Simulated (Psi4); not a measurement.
**One shape, several levels: F2Na2 ((NaF)2 ring)**

Wanted: a comparison of 4 runs (B2PLYP/6-31G**, SVWN5/cc-pVDZ, CAM-B3LYP/6-311+G**, BP86/6-311++G(3df,3pd)) of F2Na2 ((NaF)2 ring). 

The calculation is run with Psi4 1.11.

## 1. Starting point

The species is F2Na2 (4 atoms), typed as a singlet with charge 0. Geometry: a GFN2-xTB relaxation, a rough one for these elements and not checked as a minimum.

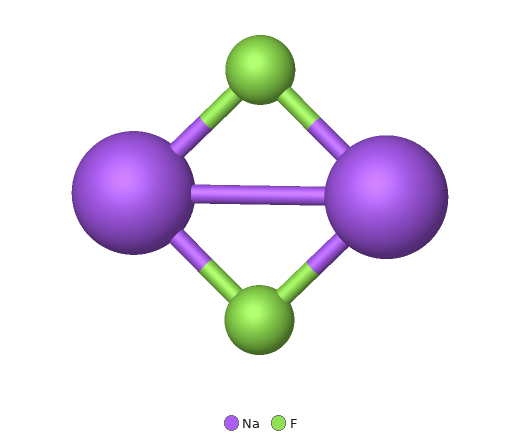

Viewed from a chosen angle; sodium purple, fluorine green.

## 2. The energy at B2PLYP/6-31G(d,p) (density fitting for correlation, spherical functions) (run 1)

job.json reads:

```json
{
 "schema_name": "qcschema_input",
 "schema_version": 1,
 "molecule": {
  "schema_name": "qcschema_molecule",
  "schema_version": 2,
  "symbols": ["Na", "F", "Na", "F"],
  "geometry": [-0.03327808, -2.4177156, 0.92229973, -1.83496186, 0.62325057, 1.56503338, 0.03178519, 2.41610934, -0.92080685, 1.83645475, -0.62164431, -1.56654516],
  "molecular_charge": 0,
  "molecular_multiplicity": 1,
  "fix_symmetry": "c1"
 },
 "driver": "energy",
 "model": {
  "method": "b2plyp",
  "basis": "6-31G**"
 },
 "keywords": {
  "puream": true,
  "e_convergence": 1e-09,
  "d_convergence": 1e-08,
  "scf_type": "pk",
  "dft_radial_points": 99,
  "dft_spherical_points": 590,
  "num_frozen_docc": 4
 }
}
```

Command:

```bash
$ psi4 --qcschema job.json -n 1 --memory 1600MB
```

stdout:

```text
Psi4 1.11 release

   => Loading Basis Set <=

    Name: 6-31G**
    Role: ORBITAL
    Keyword: BASIS

         ---------------------------------------------------------
                                   SCF
                              RKS Reference
                        1 Threads,   1525 MiB Core
         ---------------------------------------------------------

  ==> Geometry <==

    Molecular point group: c1
    Full point group: C1

    Geometry (in Bohr), charge = 0, multiplicity = 1:

       Center              X                  Y                   Z               Mass
    ------------   -----------------  -----------------  -----------------  -----------------
         NA          -0.033207123464    -2.417639255027     0.922233049784    22.989769282000
         F           -1.834890903464     0.623326914973     1.564966699784    18.998403162730
         NA           0.031856146536     2.416185684973    -0.920873530216    22.989769282000
         F            1.836525706536    -0.621567965027    -1.566611840216    18.998403162730

[... 86 lines left out ...]
    Weights Tolerance      =       1.00E-15
[... 50 lines left out ...]
   @RKS iter   1:  -523.65310432558249   -8.60685e-01   1.24772e-02 ADIIS/DIIS
[... 2 lines left out ...]
   @RKS iter   4:  -523.87984535413352   -1.04579e-04   6.83558e-05 DIIS
[... 2 lines left out ...]
   @RKS iter   7:  -523.87985305826021   -1.23862e-08   1.90195e-06 DIIS
[... 2 lines left out ...]
  Energy and wave function converged.
[... 37 lines left out ...]
    Nuclear Repulsion Energy =            149.8933255999973539
[... 2 lines left out ...]
    DFT Exchange-Correlation Energy =     -23.9927202776593020
[... 2 lines left out ...]
    Total Energy =                       -523.8798530637112663
[... 16 lines left out ...]
 Dipole Z            :          0.0023763            0.0001485            0.0025248
[... 36 lines left out ...]
	-----------------------------------------------------------
	 ==================> DF-MP2 Energies <====================
	-----------------------------------------------------------
	 Reference Energy          =    -523.8798530637112663 [Eh]
	 Singles Energy            =      -0.0000000000000000 [Eh]
	 Same-Spin Energy          =      -0.1337313438613035 [Eh]
	 Opposite-Spin Energy      =      -0.3300598108657519 [Eh]
	 Correlation Energy        =      -0.4637911547270554 [Eh]
	 Total Energy              =    -524.3436442184382713 [Eh]
	-----------------------------------------------------------
	 ================> DF-SCS-MP2 Energies <==================
	-----------------------------------------------------------
	 SCS Same-Spin Scale       =       0.3333333333333333 [-]
	 SCS Opposite-Spin Scale   =       1.2000000000000000 [-]
	 SCS Same-Spin Energy      =      -0.0445771146204345 [Eh]
	 SCS Opposite-Spin Energy  =      -0.3960717730389023 [Eh]
	 SCS Correlation Energy    =      -0.4406488876593368 [Eh]
	 SCS Total Energy          =    -524.3205019513706020 [Eh]
	-----------------------------------------------------------

    B2PLYP Energy Summary
    ---------------------
    DFT Reference Energy                  =  -523.8798530637112663
    Scaled MP2 Correlation                =    -0.1252236117763050
    @Final double-hybrid DFT total energy =  -524.0050766754875440

	total time  =          0 seconds =       0.00 minutes

    Psi4 run time: 0:00:05.05
```

The result, in JSON:

```text
{
 "driver": "energy",
 "model": {
  "method": "b2plyp",
  "basis": "6-31G**"
 },
 "success": true,
 "return_result": -524.0050766754875,
 "properties": {
  "calcinfo_nbasis": 64,
  "calcinfo_nmo": 64,
  "calcinfo_nalpha": 20,
  "calcinfo_nbeta": 20,
  "calcinfo_natom": 4,
  "nuclear_repulsion_energy": 149.89332559999735,
  "return_energy": -524.0050766754875,
  "scf_one_electron_energy": -1039.732589574226,
  "scf_two_electron_energy": 389.95213118817674,
  "scf_xc_energy": -23.992720277659302,
  "scf_dipole_moment": [-0.002350435995952952, -0.0029232561574693253, 0.0025247814381385274],
  "scf_total_energy": -523.8798530637113,
  "scf_iterations": 9
 }
}
```

Run time: 6.3 s. Hardware: 1 thread of Intel Xeon Platinum 8275CL at 3.00GHz (Skylake/Cascade Lake), shared host; peak memory 0.6 GiB.

## 3. The energy at SVWN5/cc-pVDZ (run 2)

f2na2.xyz reads:

```xyz
4
F2Na2
Na    -0.017610    -1.279400     0.488060
F     -0.971020     0.329810     0.828180
Na     0.016820     1.278550    -0.487270
F      0.971810    -0.328960    -0.828980
```

f2na2.py reads:

```python
import psi4

psi4.set_memory(1600000000)
psi4.set_num_threads(1)
psi4.core.set_output_file('psi4.out', False)

with open('f2na2.xyz') as f:
    atoms = ''.join(f.readlines()[2:])
geom = psi4.geometry('0 1\n' + atoms + 'symmetry c1\nno_reorient\nno_com')

options = {'basis': 'cc-pVDZ', 'puream': True, 'e_convergence': 1e-09, 'd_convergence': 1e-08, 'scf_type': 'pk', 'dft_radial_points': 99, 'dft_spherical_points': 590}
psi4.set_options(options)

result, w = psi4.energy('scf', dft_functional={"name": "SVWN5", "x_functionals": {"LDA_X": {}}, "c_functionals": {"LDA_C_VWN": {}}}, return_wfn=True)
print(f'scf energy: {result:.10f} Eh')
for k, v in sorted(psi4.core.scalar_variables().items()):
    print(f'{k:45s} {v:18.10f}')
```

Command:

```bash
$ python f2na2.py
```

psi4.out (excerpt; [...] marks lines left out):

```text
[...]
  Running in c1 symmetry.
[...]
   @RKS iter   2:  -511.78257878462074    9.40087e+00   6.12540e-02 DIIS/ADIIS
[...]
   @RKS iter  10:  -521.47540965202313   -2.95586e-12   1.41174e-09 DIIS
[...]
  @RKS Final Energy:  -521.47540965202313
   => Energetics <=
    Nuclear Repulsion Energy =            149.8933255164484706
    One-Electron Energy =               -1038.4428923947457406
    Two-Electron Energy =                 414.1937878163339519
    DFT Exchange-Correlation Energy =     -47.1196305900598489
    Empirical Dispersion Energy =           0.0000000000000000
    VV10 Nonlocal Energy =                  0.0000000000000000
    Total Energy =                       -521.4754096520231315
[...]
 Multipole Moments:
 ------------------------------------------------------------------------------------
     Multipole            Electronic (a.u.)      Nuclear  (a.u.)        Total (a.u.)
 ------------------------------------------------------------------------------------
 L = 1.  Multiply by 2.5417464519 to convert [e a0] to [Debye]
 Dipole X            :          0.0008694           -0.0029858           -0.0021163
 Dipole Y            :          0.0003974           -0.0032125           -0.0028152
 Dipole Z            :         -0.0005477            0.0028157            0.0022680
 Magnitude           :                                                    0.0041890
[...]
```

Standard output:

```text
scf energy: -521.4754096520 Eh
CURRENT ENERGY                                   -521.4754096520
CURRENT REFERENCE ENERGY                         -521.4754096520
DD SOLVATION ENERGY                                 0.0000000000
DFT FUNCTIONAL TOTAL ENERGY                      -521.4754096520
DFT TOTAL ENERGY                                 -521.4754096520
DFT VV10 ENERGY                                     0.0000000000
DFT XC ENERGY                                     -47.1196305901
GRID ELECTRONS ALPHA                               19.9999773652
GRID ELECTRONS BETA                                19.9999773652
GRID ELECTRONS TOTAL                               39.9999547305
NUCLEAR REPULSION ENERGY                          149.8933255164
ONE-ELECTRON ENERGY                             -1038.4428923947
PCM POLARIZATION ENERGY                             0.0000000000
PE ENERGY                                           0.0000000000
SCF ITERATION ENERGY                             -521.4754096520
SCF ITERATIONS                                     10.0000000000
SCF TOTAL ENERGY                                 -521.4754096520
TWO-ELECTRON ENERGY                               414.1937878163
XC GRID RADIAL POINTS                              99.0000000000
XC GRID SPHERICAL POINTS                          590.0000000000
XC GRID TOTAL POINTS                           223292.0000000000
```

Wall time 13 s (1 thread of Intel Xeon Platinum 8275CL at 3.00GHz (Skylake/Cascade Lake), shared host); peak memory 0.46 GiB.

Run 3 isn't shown in full; the table further down has it.

## 4. Energy and forces at BP86/6-311++G(3df,3pd) (density fitting) (run 4)

f2na2.xyz is that of step 3.

run.py reads:

```python
import numpy as np
from ase.calculators.psi4 import Psi4
from ase.io import read

mol = read('f2na2.xyz')
calc = Psi4(atoms=mol, method='bp86', basis='6-311++G(3df,3pd)', memory='1600MB', num_threads=1, charge=0, multiplicity=1, label='psi4-calc')
mol.calc = calc

forces = mol.get_forces()
print(f'energy: {mol.get_potential_energy():.6f} eV')
print('forces / eV A^-1')
print(np.round(forces, 5))
```

Command:

```bash
$ python run.py
```

psi4-calc.dat:

```text
gradient() will perform analytic gradient computation.

   => Loading Basis Set <=

    Name: 6-311++G(3DF,3PD)
    Role: ORBITAL
    Keyword: BASIS

         ---------------------------------------------------------
                                   SCF
                              RKS Reference
                        1 Threads,   1525 MiB Core
         ---------------------------------------------------------

  ==> Geometry <==

    Molecular point group: c1
    Full point group: C1

    Geometry (in Angstrom), charge = 0, multiplicity = 1:

[... 143 lines left out ...]
   @DF-RKS iter   1:  -524.10958845368805   -4.74940e-01   6.34366e-03 ADIIS/DIIS
[... 3 lines left out ...]
   @DF-RKS iter   5:  -524.49827579763746   -7.57097e-04   1.30460e-04 ADIIS/DIIS
[... 3 lines left out ...]
   @DF-RKS iter   9:  -524.49841008964768   -2.83231e-07   1.26246e-06 DIIS
[... 3 lines left out ...]
  Energy and wave function converged.
[... 38 lines left out ...]
    One-Electron Energy =               -1038.9356669439271172
[... 3 lines left out ...]
    VV10 Nonlocal Energy =                  0.0000000000000000
[... 17 lines left out ...]
 Dipole Z            :          0.0023658            0.0001485            0.0025143
[... 71 lines left out ...]
    Exchange Hybrid     =          FALSE
    MP2 Hybrid          =          FALSE

   => Exchange Functionals <=

    1.0000     XC_GGA_X_B88

   => Correlation Functionals <=

    1.0000     XC_GGA_C_P86

   => LibXC Density Thresholds  <==

    XC_GGA_C_P86:  1.00E-15
    XC_GGA_X_B88:  1.00E-15

   => Molecular Quadrature <=

    Radial Scheme          =       TREUTLER
    Pruning Scheme         =           NONE
    Nuclear Scheme         =       TREUTLER

    Blocking Scheme        =         OCTREE
    BS radius alpha        =              1
    Pruning alpha          =              1
    Radial Points          =             75
    Spherical Points       =            302
    Total Points           =          89148
    Total Blocks           =            778
    Max Points             =            255
    Max Functions          =            169
    Weights Tolerance      =       1.00E-15

  -Total Gradient:
     Atom            X                  Y                   Z
    ------   -----------------  -----------------  -----------------
       1        0.000448447069     0.038859753430    -0.014740690494
       2        0.038137980626    -0.012583347844    -0.032661099862
       3       -0.000731999010    -0.039254532832     0.015170066844
       4       -0.037846485490     0.012990651210     0.032221039968

	total time  =          3 seconds =       0.05 minutes
```

On the terminal:

```text
energy: -14272.328706 eV
forces / eV A^-1
[[-0.02306 -1.99825  0.758  ]
 [-1.96113  0.64706  1.6795 ]
 [ 0.03764  2.01855 -0.78008]
 [ 1.94614 -0.66801 -1.65687]]
```

Run time: 11 s. Hardware: 1 thread of Intel Xeon Platinum 8275CL at 3.00GHz (Skylake/Cascade Lake), shared host; peak memory 0.67 GiB.

## 5. Overview of the runs

```csv
run,level,fitting correlation,frozen core orbitals,task,energy (Eh),HOMO energy (eV),LUMO energy (eV),HOMO–LUMO gap (eV),wall time
1,"B2PLYP/6-31G** (density fitting for correlation, spherical functions)",density fitting,4,energy,-524.005077,-8.86,-0.08,8.77,6.3 s
2,SVWN5/cc-pVDZ,–,0,energy,-521.475410,-5.47,-1.09,4.38,13 s
3,CAM-B3LYP/6-311+G**,–,0,gradient,-524.434345,-9.13,-0.27,8.87,25 s
4,"BP86/6-311++G(3df,3pd) (density fitting)",–,0,gradient,-524.498410,-5.70,-0.78,4.92,11 s
```

## 6. What came out

| quantity | value |
| --- | --- |
| run 4: total energy | -524.49841 Eh |
| run 4: dipole moment | 0.01 D |
| run 4: HOMO energy | -5.70 eV |
| run 4: LUMO energy | -0.78 eV |
| run 4: HOMO–LUMO gap | 4.92 eV |
| run 4: largest force on an atom | 2.662 eV/Å |

In words: The HOMO–LUMO gap runs from 4.38 eV (SVWN5/cc-pVDZ) to 8.87 eV (CAM-B3LYP/6-311+G**). Basis or surroundings differ between these two runs. Totals of different functionals can't be ranked against each other. All runs together took 56 s, the longest 25 s.
